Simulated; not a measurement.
TiH$_{2}$OCl$_{3}$F: several calculations on one system

## 1. Relaxation

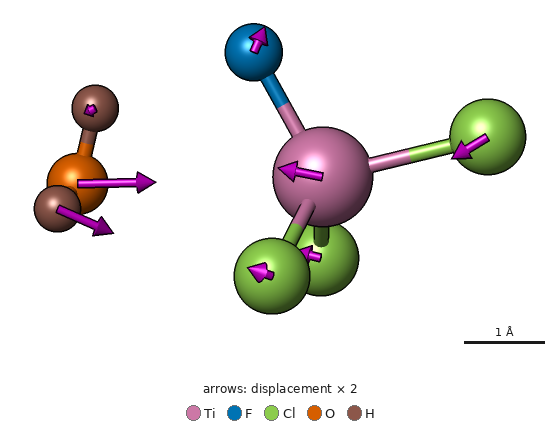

This is a relaxation of TiH2OCl3F. The starting structure is drawn; purple arrows show the displacements, 2 times their true length. The two geometries are superimposed by the best rigid fit.

The picture is a ball-and-stick view, seen from a free direction.

The run was meant to prepare an end point of a later path (reaction) calculation, from a guessed geometry; whether the relaxed structure still is that end point isn't judged here.

These are results of RKS B3LYP-D4/def2-SVP, not measurements. Settings: no spin polarisation; force threshold 0.03 eV/Å; at most 50 steps.

Q: What happened in the run?

A: The O atom moves most after the best rigid fit: 0.51 Å. By element the largest moves are O 0.51 Å, H 0.40 Å, Ti 0.30 Å, Cl 0.27 Å, F 0.19 Å. Among the contacts that change: O–Ti 3.107 → 2.315 Å, H–Ti 3.398 → 2.798 Å, H–Ti 2.997 → 2.766 Å, Cl–Ti 2.182 → 2.230 Å. New bonds form, among them: O–Ti (3.11 → 2.31 Å). Among the angles between lasting bonds that change: F–Ti–Cl 111.9° → 119.5°, Cl–Ti–Cl 105.9° → 98.6°, F–Ti–Cl 105.3° → 98.8°. The energy falls by 32.4 kJ/mol in 6 geometry steps. The largest force component goes from 1.3 to 0.03 eV/Å.

## 2. Relaxation

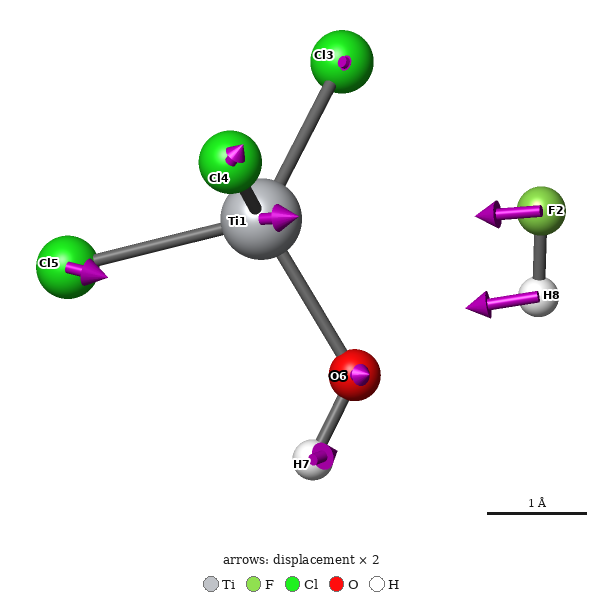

This is a relaxation of TiH2OCl3F. The starting structure is drawn; purple arrows show the displacements, 2 times their true length. The two geometries are superimposed by the best rigid fit.

The picture is a ball-and-stick view, seen at a tilt.

The run was meant to prepare an end point of a later path (reaction) calculation, from a guessed geometry; whether the relaxed structure still is that end point isn't judged here.

Theory: RKS B3LYP-D4/def2-SVP. Set-up: no spin polarisation; force threshold 0.03 eV/Å; at most 50 steps.

### Describe the change and its energy.

Over 9 geometry steps the energy falls by 0.203 eV. The largest force component goes from 1.3 to 0.0053 eV/Å. H8 moves most after the best rigid fit: 0.38 Å. By element the largest moves are H 0.38 Å, F 0.36 Å, Cl 0.23 Å, Ti 0.22 Å, O 0.13 Å. Near-neighbour distances that change, for instance: Ti1–F2 3.023 → 2.450 Å, Ti1–H8 3.014 → 2.473 Å, Ti1–O6 1.863 → 1.815 Å, F2–H8 0.927 → 0.947 Å. New bonds form, among them: Ti1–F2 (3.02 → 2.45 Å). Among the angles between lasting bonds that change: Cl5–Ti1–O6 103.9° → 99.1°, Cl3–Ti1–Cl5 108.0° → 103.6°, Ti1–O6–H7 123.0° → 126.8°. Among other motions, groups turn about Ti1–O6 by about 20°. Cost: 36 s on 4 threads of Arm Neoverse V1, on a shared host, peak memory 0.36 GiB.

Limits of the set-up: the start holds two separate molecules, 2.2 Å apart at their closest, whose relative position is a soft coordinate.

## 3. Path

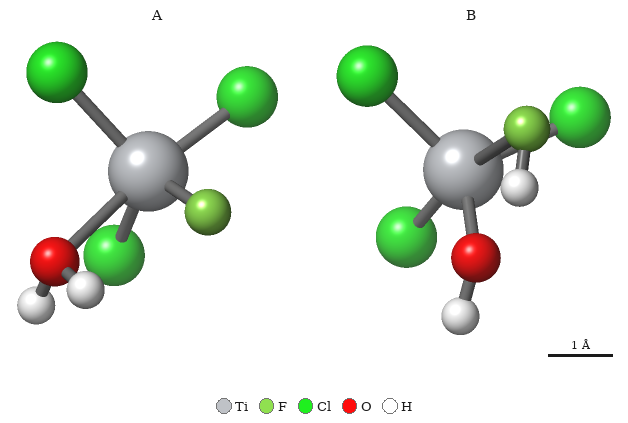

The two relaxed end points of a path for TiH$_{2}$OCl$_{3}$F. A ball-and-stick model, seen from a free direction.

Method: RKS B3LYP-D4/def2-SVP.

Set-up: 7 movable images; climbing image; force threshold 0.05 eV/Å; iteration limit 60.

Start:
```xyz
8

Ti   -0.0235    0.0523   -0.0049
F     0.2505    0.0671    1.7255
Cl    2.0582   -0.0719   -0.6737
Cl   -0.6392    1.9511   -0.9000
Cl   -0.7962   -1.8001   -0.9775
O    -2.1610    0.0124    0.8821
H    -2.6258   -0.7871    0.5899
H    -2.0768   -0.0535    1.8461
```

End:
```xyz
8

Ti   -0.4479   -0.0809   -0.2710
F    -0.3042    0.9849    1.9306
Cl    1.5918   -0.7319    0.1758
Cl   -0.6297    1.9763   -0.9914
Cl   -1.0009   -1.2835   -2.0126
O    -1.7349   -0.6380    0.8811
H    -2.4315   -1.2843    0.7033
H    -1.0566    0.4276    2.0716
```

### Predict the minimum-energy path and its barrier.

The energy climbs by 86.4 kJ/mol to image 6 and then falls by 23.0 kJ/mol, so the end point sits at +63.3 kJ/mol. A hydrogen atom shifts from one atom to another. Breaking: O6–H8 (0.97 → 1.22 at the top → 1.74 Å). Forming: F2–H8 (2.33 → 1.14 at the top → 0.95 Å). The band is converged. At the top, the vibrational analysis gives one imaginary mode (797i cm⁻¹), as a transition state must have.

Energies of the converged images:

| image | path (Å) | E (kJ/mol) |
| --- | --- | --- |
| 0 | 0.00 | 0.0 |
| 1 | 0.44 | 3.1 |
| 2 | 0.88 | 9.0 |
| 3 | 1.32 | 13.9 |
| 4 | 1.77 | 19.1 |
| 5 | 2.21 | 42.8 |
| 6 | 2.65 | 86.4 |
| 7 | 3.02 | 69.9 |
| 8 | 3.40 | 63.3 |

The geometry at the top of the path:

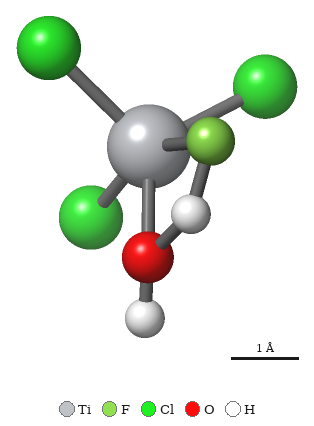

The run took 7.6 min on 4 threads of Arm Neoverse V1, with other jobs on the host, peak memory 0.37 GiB.
